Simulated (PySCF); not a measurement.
# Al2H3Cl3: geometry relaxation

The run: geometry relaxation of Al2H3Cl3, SMILES [Cl][AlH-]1[Cl+][AlH2-][Cl+]1. Method and program: PBE0-D3(BJ)/def2-SVP geometry optimisation, gas phase (PySCF 2.14.0).

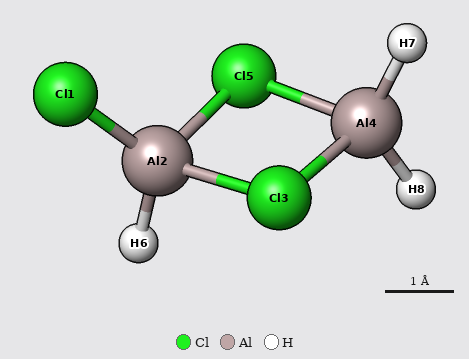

Figure 1. The input geometry (ball-and-stick view, seen at a tilt; atoms are numbered from 1 in the order of the input). Sticks mark near contacts. Bond lengths as drawn: Al–Cl 1.99 to 2.23 Å and Al–H 1.52 to 1.53 Å.

## Input file
```
{"job": {"xc": "PBE0", "basis": "def2-SVP", "d3": "d3bj", "grid": 1, "shake": 0.01, "kind": "geom"}, "charge": 0, "multiplicity": 1}
Cl    -3.014250     0.947380     0.341110
Al    -1.512810    -0.265340    -0.133300
Cl     0.007250    -0.509530     1.451110
Al     1.612370     0.225390     0.105220
Cl     0.066390     0.636550    -1.421270
H     -1.677950    -1.662950    -0.694510
H      2.108590     1.564260     0.657190
H      2.465550    -0.954900    -0.358010
```

The first line tells a small driver script what to run in PySCF; the rest is the geometry in Å.

Command:
```bash
OMP_NUM_THREADS=1 python <driver script> task.json out
```

## The program's output
```
step   0  E = -1866.21360305  max force = 0.032864
step   1  E = -1866.22838917  max force = 0.004230
step   2  E = -1866.22865522  max force = 0.002186
step   3  E = -1866.22880253  max force = 0.001423
step   4  E = -1866.22883189  max force = 0.000838
step   5  E = -1866.22889011  max force = 0.001936
step   6  E = -1866.22892600  max force = 0.002208
step   7  E = -1866.22903622  max force = 0.001570
step   8  E = -1866.22905948  max force = 0.000561
step   9  E = -1866.22908024  max force = 0.002413
step  10  E = -1866.22910601  max force = 0.002235
step  11  E = -1866.22913953  max force = 0.000634
step  12  E = -1866.22913879  max force = 0.000370
optimisation converged
```

## Trajectory as extended XYZ (Å, eV, eV/Å), 13 frames, from step=0 to step=12
```
8
Properties=species:S:1:pos:R:3:forces:R:3 step=0 energy=-50782.25875
Cl   -3.0143    0.9474    0.3411   -1.6900   1.5399   0.5929
Al   -1.5128   -0.2653   -0.1333    1.0267  -1.2910  -0.6074
Cl    0.0073   -0.5095    1.4511   -0.0816  -0.3574   1.6129
Al    1.6124    0.2254    0.1052    0.6604   0.1295   0.0972
Cl    0.0664    0.6365   -1.4213   -0.2565   0.7720  -1.3886
H    -1.6780   -1.6629   -0.6945   -0.3528  -0.8149  -0.3476
H     2.1086    1.5643    0.6572    0.2686   0.6338   0.2648
H     2.4655   -0.9549   -0.3580    0.4252  -0.6119  -0.2242
8
Properties=species:S:1:pos:R:3:forces:R:3 step=1 energy=-50782.66110
Cl   -3.0573    0.9909    0.3657    0.1409  -0.0481  -0.0037
Al   -1.5281   -0.3491   -0.1681    0.0950  -0.0884   0.0122
Cl    0.0126   -0.5185    1.5477   -0.1167   0.0441  -0.0635
Al    1.6542    0.2648    0.1194    0.2175   0.0510   0.0282
Cl    0.0448    0.6829   -1.4971   -0.1037   0.0246   0.0267
H    -1.7732   -1.7856   -0.7463   -0.0880   0.0239   0.0177
H     2.1614    1.6503    0.6819   -0.0440  -0.0393  -0.0281
H     2.5416   -0.9549   -0.3573   -0.1011   0.0321   0.0106
8
Properties=species:S:1:pos:R:3:forces:R:3 step=2 energy=-50782.66834
Cl   -3.0247    0.9980    0.3864    0.0695  -0.0124   0.0102
Al   -1.5241   -0.3610   -0.1649    0.0984  -0.0732   0.0081
Cl    0.0192   -0.5198    1.5415   -0.0816   0.0202  -0.0319
Al    1.6585    0.2710    0.1126    0.1124   0.0540   0.0233
Cl    0.0365    0.6784   -1.4974   -0.0756   0.0141   0.0016
H    -1.8010   -1.7927   -0.7386   -0.0628   0.0132   0.0114
H     2.1577    1.6568    0.6711   -0.0191   0.0007  -0.0115
H     2.5339   -0.9498   -0.3649   -0.0413  -0.0165  -0.0112
8
Properties=species:S:1:pos:R:3:forces:R:3 step=3 energy=-50782.67235
Cl   -2.9453    1.0147    0.4499   -0.0732   0.0411   0.0234
Al   -1.5146   -0.3899   -0.1484    0.0645  -0.0285  -0.0011
Cl    0.0430   -0.5276    1.5285    0.0088  -0.0210   0.0262
Al    1.6663    0.2882    0.0881   -0.0315   0.0259   0.0020
Cl    0.0086    0.6613   -1.5035   -0.0019  -0.0122  -0.0347
H    -1.8703   -1.8083   -0.7091   -0.0030  -0.0024   0.0053
H     2.1463    1.6820    0.6361    0.0112   0.0205  -0.0014
H     2.5219   -0.9395   -0.3957    0.0251  -0.0235  -0.0196
8
Properties=species:S:1:pos:R:3:forces:R:3 step=4 energy=-50782.67315
Cl   -2.9486    1.0087    0.4592   -0.0431   0.0229   0.0170
Al   -1.5132   -0.3933   -0.1409    0.0378  -0.0123   0.0029
Cl    0.0513   -0.5279    1.5304    0.0058  -0.0093   0.0107
Al    1.6659    0.2931    0.0815   -0.0154   0.0133  -0.0041
Cl    0.0019    0.6563   -1.5068   -0.0015  -0.0152  -0.0184
H    -1.8704   -1.8123   -0.6987   -0.0001  -0.0051   0.0070
H     2.1441    1.6897    0.6261    0.0048   0.0103  -0.0050
H     2.5250   -0.9334   -0.4050    0.0118  -0.0046  -0.0101
8
Properties=species:S:1:pos:R:3:forces:R:3 step=5 energy=-50782.67473
Cl   -2.9453    0.9759    0.5349    0.0731  -0.0511  -0.0198
Al   -1.5033   -0.4218   -0.0886   -0.0995   0.0648   0.0227
Cl    0.1101   -0.5257    1.5346   -0.0031   0.0298  -0.0411
Al    1.6637    0.3274    0.0304    0.0139  -0.0381  -0.0273
Cl   -0.0489    0.6146   -1.5280    0.0246  -0.0285   0.0479
H    -1.8831   -1.8457   -0.6179    0.0238  -0.0151   0.0129
H     2.1214    1.7428    0.5499   -0.0140  -0.0158  -0.0167
H     2.5414   -0.8868   -0.4694   -0.0188   0.0541   0.0214
8
Properties=species:S:1:pos:R:3:forces:R:3 step=6 energy=-50782.67571
Cl   -2.9411    0.9657    0.5600    0.0846  -0.0575  -0.0282
Al   -1.5018   -0.4330   -0.0700   -0.1135   0.0669   0.0236
Cl    0.1297   -0.5210    1.5341   -0.0034   0.0298  -0.0373
Al    1.6620    0.3399    0.0114    0.0086  -0.0342  -0.0243
Cl   -0.0659    0.5919   -1.5355    0.0284  -0.0261   0.0461
H    -1.8844   -1.8622   -0.5829    0.0233  -0.0126   0.0125
H     2.1061    1.7638    0.5183   -0.0143  -0.0115  -0.0152
H     2.5514   -0.8643   -0.4895   -0.0137   0.0452   0.0227
8
Properties=species:S:1:pos:R:3:forces:R:3 step=7 energy=-50782.67871
Cl   -2.9144    0.9338    0.6421    0.0541  -0.0385  -0.0425
Al   -1.4982   -0.4803    0.0009   -0.0808   0.0210   0.0077
Cl    0.1999   -0.4943    1.5288    0.0203  -0.0057   0.0318
Al    1.6503    0.3897   -0.0614   -0.0249   0.0131   0.0061
Cl   -0.1230    0.4749   -1.5648    0.0197   0.0158  -0.0182
H    -1.8806   -1.9359   -0.4314   -0.0010   0.0011   0.0035
H     2.0181    1.8531    0.3859   -0.0098   0.0165  -0.0054
H     2.6039   -0.7602   -0.5543    0.0224  -0.0233   0.0170
8
Properties=species:S:1:pos:R:3:forces:R:3 step=8 energy=-50782.67934
Cl   -2.9176    0.9412    0.6110    0.0192  -0.0122  -0.0236
Al   -1.5016   -0.4743   -0.0180   -0.0289  -0.0014   0.0000
Cl    0.1809   -0.4978    1.5304    0.0077  -0.0014   0.0176
Al    1.6512    0.3822   -0.0418   -0.0187   0.0193   0.0089
Cl   -0.1047    0.4864   -1.5626    0.0133  -0.0028  -0.0169
H    -1.8786   -1.9285   -0.4601   -0.0051   0.0031   0.0036
H     2.0206    1.8435    0.4107   -0.0057   0.0175  -0.0027
H     2.6058   -0.7717   -0.5239    0.0182  -0.0221   0.0129
8
Properties=species:S:1:pos:R:3:forces:R:3 step=9 energy=-50782.67990
Cl   -2.9114    0.9508    0.5369   -0.0895   0.0700   0.0224
Al   -1.5065   -0.4815   -0.0500    0.1241  -0.0702  -0.0229
Cl    0.1497   -0.4975    1.5338   -0.0126  -0.0065  -0.0001
Al    1.6469    0.3860   -0.0072    0.0057   0.0395   0.0195
Cl   -0.0649    0.4568   -1.5722   -0.0129  -0.0325  -0.0248
H    -1.8738   -1.9401   -0.4845   -0.0204   0.0048  -0.0011
H     1.9760    1.8616    0.4310    0.0020   0.0124   0.0017
H     2.6399   -0.7552   -0.4419    0.0037  -0.0175   0.0053
8
Properties=species:S:1:pos:R:3:forces:R:3 step=10 energy=-50782.68061
Cl   -2.9099    0.9492    0.5173   -0.0792   0.0617   0.0217
Al   -1.5040   -0.4891   -0.0559    0.1149  -0.0541  -0.0195
Cl    0.1458   -0.4965    1.5357   -0.0190  -0.0065  -0.0106
Al    1.6451    0.3939    0.0004    0.0166   0.0291   0.0139
Cl   -0.0549    0.4382   -1.5788   -0.0112  -0.0320  -0.0105
H    -1.8749   -1.9480   -0.4857   -0.0157   0.0010  -0.0002
H     1.9571    1.8763    0.4302   -0.0003   0.0027  -0.0011
H     2.6519   -0.7432   -0.4174   -0.0060  -0.0019   0.0064
8
Properties=species:S:1:pos:R:3:forces:R:3 step=11 energy=-50782.68152
Cl   -2.9134    0.9436    0.4962   -0.0111   0.0075   0.0020
Al   -1.4978   -0.4990   -0.0627    0.0326   0.0029  -0.0033
Cl    0.1419   -0.4952    1.5379   -0.0178  -0.0025  -0.0183
Al    1.6440    0.4059    0.0095    0.0165   0.0066   0.0018
Cl   -0.0430    0.4154   -1.5868   -0.0044  -0.0192   0.0117
H    -1.8763   -1.9573   -0.4882   -0.0033  -0.0030   0.0029
H     1.9376    1.8953    0.4295   -0.0052  -0.0039  -0.0031
H     2.6632   -0.7279   -0.3896   -0.0073   0.0116   0.0065
8
Properties=species:S:1:pos:R:3:forces:R:3 step=12 energy=-50782.68150
Cl   -2.9116    0.9406    0.4805   -0.0047   0.0023  -0.0011
Al   -1.4955   -0.5067   -0.0675    0.0190   0.0057  -0.0011
Cl    0.1382   -0.4945    1.5377   -0.0090  -0.0054  -0.0098
Al    1.6423    0.4143    0.0154    0.0088   0.0052   0.0021
Cl   -0.0338    0.3954   -1.5915   -0.0100  -0.0096   0.0055
H    -1.8757   -1.9668   -0.4856   -0.0014  -0.0021   0.0016
H     1.9166    1.9095    0.4259   -0.0035   0.0000  -0.0002
H     2.6755   -0.7109   -0.3690    0.0007   0.0039   0.0029
```

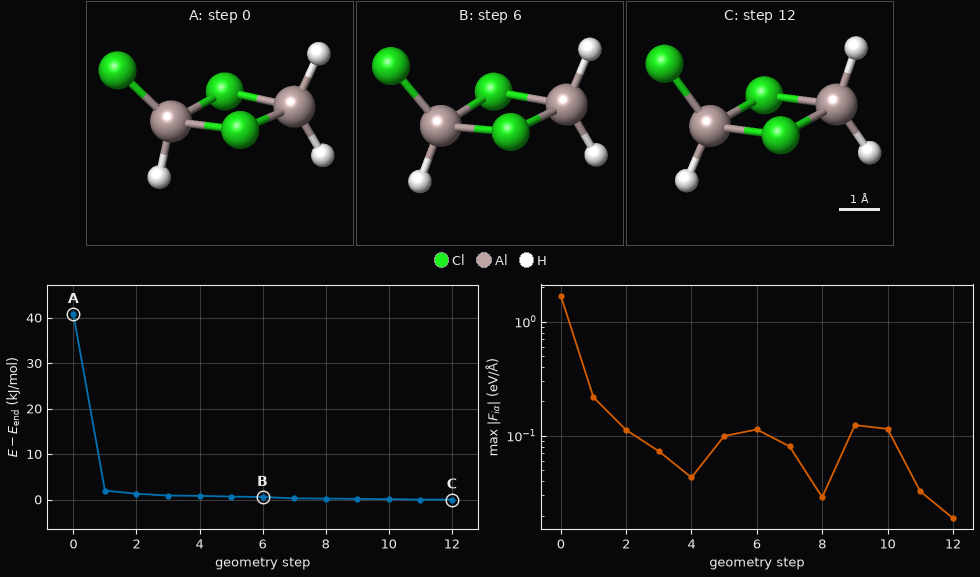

Figure 2. Frames of the relaxation (ball-and-stick view, seen at a tilt) above the curves, on which the letters mark them (steps are counted from 0).

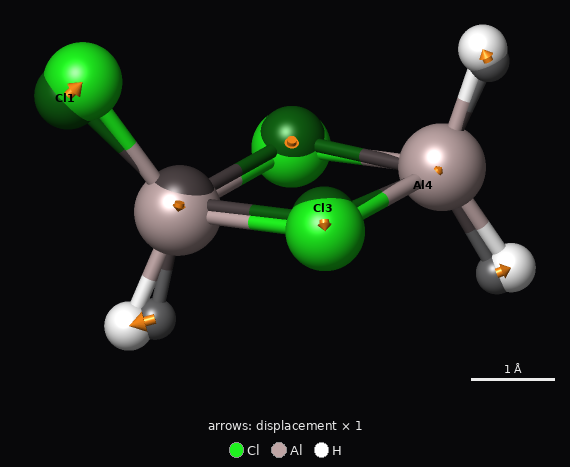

Figure 3. Start (faint) and end (solid) with the displacements as orange arrows, at true length (ball-and-stick view, seen at a tilt). The two geometries are laid on each other by the best rigid fit. Over 12 geometry steps the energy falls by 40.8 kJ/mol. The largest force component goes from 1.7 to 0.019 eV/Å. H6 moves most after the best rigid fit: 0.33 Å. By element the largest moves are H 0.33 Å, Cl 0.25 Å, Al 0.13 Å. Among the contacts that change: Al4–Cl5 2.211 → 2.322 Å, Cl1–Al2 1.987 → 2.098 Å, Cl3–Al4 2.220 → 2.325 Å, Al2–Cl3 2.209 → 2.290 Å. Among the angles that change: Cl3–Al2–H6 103.8° → 111.4°, Cl1–Al2–Cl3 114.6° → 107.1°, Cl5–Al2–H6 103.7° → 110.1°. (Atoms are counted from 1 in the order of the input.)

## Results in brief

```csv
quantity,value
outcome,converged
total energy,−1866.229139 hartree
dipole moment,1.44 D
point group,C1
hardware,"1 CPU thread, shared host"
wall time,59 s
peak memory,0.44 GiB
```

Hardware used: one thread of Arm Neoverse V1. The machine was shared with other jobs.
